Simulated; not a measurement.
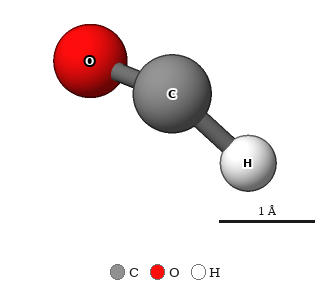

*The structure as given in the input (ball-and-stick view, seen at an oblique angle).*

Bond lengths as drawn: C–H 1.09 Å and C–O 1.16 Å.

Single-point calculation of CHO (charge +1)

CHO, charge +1, computed with B3LYP/aug-cc-pVDZ, RKS, dispersion D3(BJ).

**The input**
```yaml
basis:
  gaussian:
    orbitals: aug-cc-pVDZ
    ghost_atoms: [{symbol: B, position_ang: [0.139870, 0.521570, -1.351100]}, {symbol: S, position_ang: [-1.002500, -0.084680, -0.063310]}, {symbol: H, position_ang: [0.916000, -0.234380, -1.772180]}, {symbol: H, position_ang: [-0.000900, 1.604680, -1.746370]}, {symbol: H, position_ang: [-1.307690, 1.056810, 0.585020]}]
crystal:
  periodic: [false, false, false]
  atoms:
    - {symbol: C, position_ang: [0.235710, -0.830680, 1.249850]}
    - {symbol: O, position_ang: [0.430390, -0.242540, 2.225130]}
    - {symbol: H, position_ang: [0.589110, -1.790780, 0.872950]}
total_charge: 1
hamiltonian:
  xc: {name: B3LYP}
  dispersion: d3bj
```

Hardware: 1 thread of Intel Xeon @ 2.70GHz, 189 GiB of memory available, shared host.

Launched with:
```bash
dft run molecule.yaml --threads 1 --pin off --max-ram 2610MiB --events-out events.jsonl --progress --plain --runs-dir runs
```

**Output**
```
Functional definition: B3LYP
  name "B3LYP"
  parameter a0 = 0.2
  parameter ax = 0.72
  parameter ac = 0.81
  exchange = (1 - a0 - ax)*slater_x + ax*b88_x + a0*exact_x
  correlation = (1 - ac)*vwn_rpa_c + ac*lyp_c
967 factors; their error is unknown
mean field evaluation 1: about -3076.8416 eV, gradient 8.4e1 eV
mean field evaluation 2: about -3015.8056 eV, gradient 1.7e2 eV
mean field evaluation 4: about -3089.2370 eV, gradient 5.3e0 eV
mean field evaluation 8: about -3089.2992 eV, gradient 6.0e-2 eV
mean field evaluation 16: about -3089.2997 eV, gradient 2.9e-5 eV
mean field -3089.29971052 eV, -113.5296703589 hartree, gradient 2.9e-5 eV, S^2 0.000000; 0 other end points of the search recorded, 0 dependent functions left out
reference -3089.29988768 eV, -113.5296768697 hartree; 7, 7 occupied and 125, 125 virtual orbitals, 967 factors
Total energy: -3089.33251217 eV, -113.5308757976 hartree
```

**Results in brief**

- outcome: converged
- total energy: −113.530876 hartree
- SCF energy: −113.529677 hartree
- dispersion energy: −0.001199 hartree
- basis functions: 132
- SCF solution under orbital rotations: stable
- wall time: 4.2 s
- peak memory: 0.18 GiB
